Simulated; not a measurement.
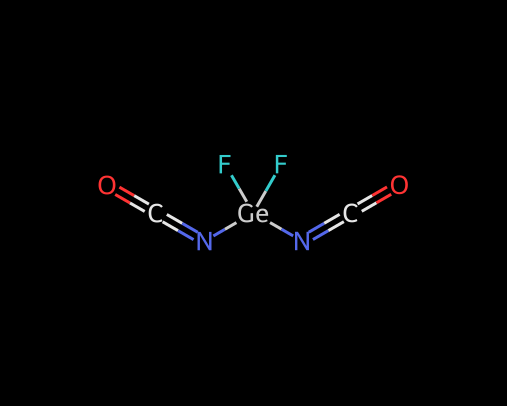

A structural formula.

> Give its SMILES.

O=C=[N][Ge]([F])([F])[N]=C=O

> What is the molecular formula?

C2F2GeN2O2.

> An optimisation with PBE0-D4/def2-TZVP gave a structure of which point group?

Cs. Other conformers may differ.

More results for the same structure follow; atom numbers are the same in all pictures, views and colours differ. Computed geometry: PBE0-D4/def2-TZVP optimisation.

## Shape

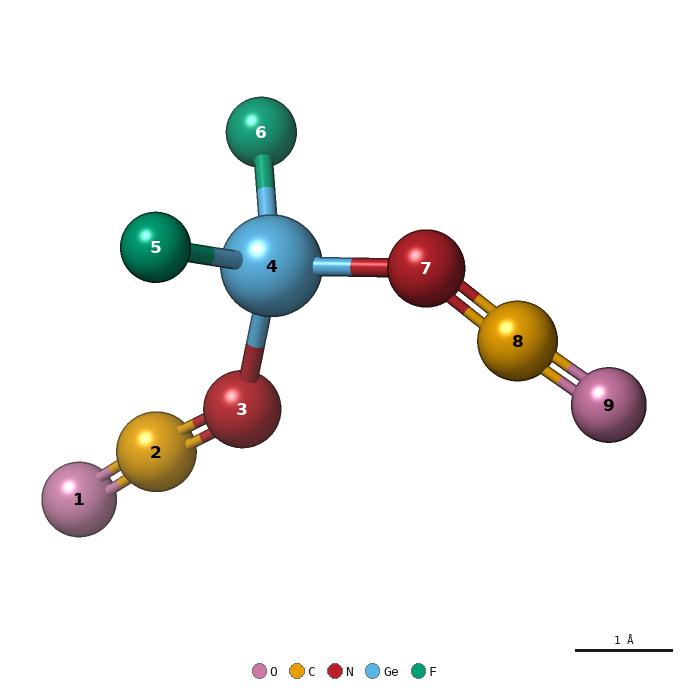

The atoms are numbered.

Estimate the angles O1–C2–N3, C2–N3–Ge4, N3–Ge4–F5, N3–Ge4–N7, F5–Ge4–F6, F5–Ge4–N7, Ge4–N7–C8, N7–C8–O9.

| angle | degrees |
| --- | --- |
| O1–C2–N3 | 175.6 |
| C2–N3–Ge4 | 137.0 |
| N3–Ge4–F5 | 110.4 |
| N3–Ge4–N7 | 111.9 |
| F5–Ge4–F6 | 106.0 |
| F5–Ge4–N7 | 108.9 |
| Ge4–N7–C8 | 137.3 |
| N7–C8–O9 | 175.7 |

## Dipole moment

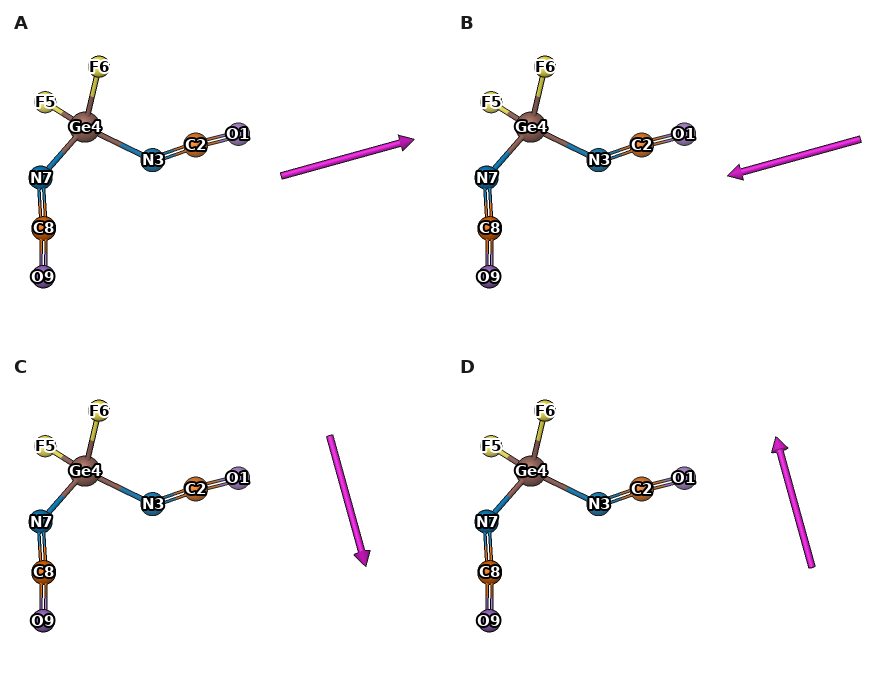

The same molecule four times, each with an arrow. Method: RKS ωB97M-V/def2-TZVPP.

> Which arrow points along the dipole moment, from the negative to the positive end?

C. The dipole moment is 0.59 D; it points from the side of F5, F6 to the side of O9 (the outermost atoms at the two ends).

## Vibrations

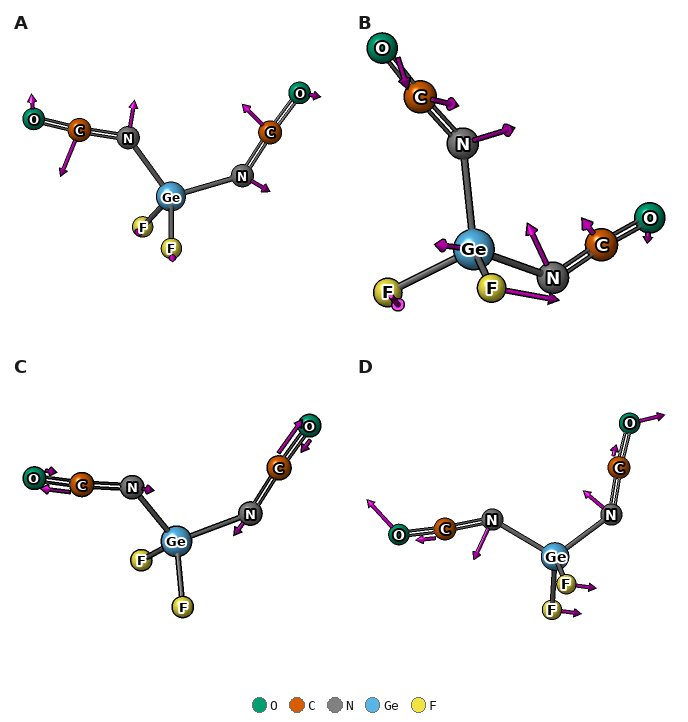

4 normal modes of one molecule or complex, as arrows. Harmonic vibrations computed with RKS PBE0-D4/def2-TZVP at a stationary point of the same level.

> Match the panels to the wavenumbers 91 cm⁻¹, 269 cm⁻¹, 686 cm⁻¹, 2402 cm⁻¹.

A: 686 cm⁻¹
B: 269 cm⁻¹, angle bending
C: 2402 cm⁻¹
D: 91 cm⁻¹, C–N–Ge bending

## Charges

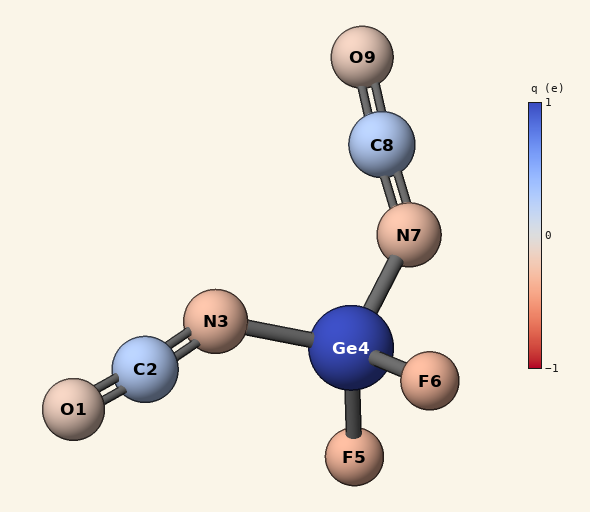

Atoms are coloured by their Mulliken charges. Properties computed with RKS B3LYP-D4/def2-TZVPP.

Give the Mulliken charges atom by atom.

```json
{"atom": "O1", "value (e)": "−0.16"}
{"atom": "C2", "value (e)": "0.26"}
{"atom": "N3", "value (e)": "−0.28"}
{"atom": "Ge4", "value (e)": "0.99"}
{"atom": "F5", "value (e)": "−0.32"}
{"atom": "F6", "value (e)": "−0.32"}
{"atom": "N7", "value (e)": "−0.26"}
{"atom": "C8", "value (e)": "0.26"}
{"atom": "O9", "value (e)": "−0.16"}
```

Mulliken values depend strongly on the basis set and can even reverse the polarity of a bond.

Wall times with 9 atoms in the input: B3LYP-D4/def2-TZVPP single point, 8.5 s; wB97M-V/def2-TZVPP single point, 19 s; PBE0-D4/def2-TZVP relaxation, 2.7 min; PBE0-D4/def2-TZVP vibrational analysis, 5.1 min. They ran on 4 threads of Arm Neoverse V2. Launch command: `dft run in.yaml --threads 4 --pin off --events-out ev --progress --plain --max-ram 11315MiB`. Each time covers all that its run computed. The hosts were shared with other jobs. The program was a development build.
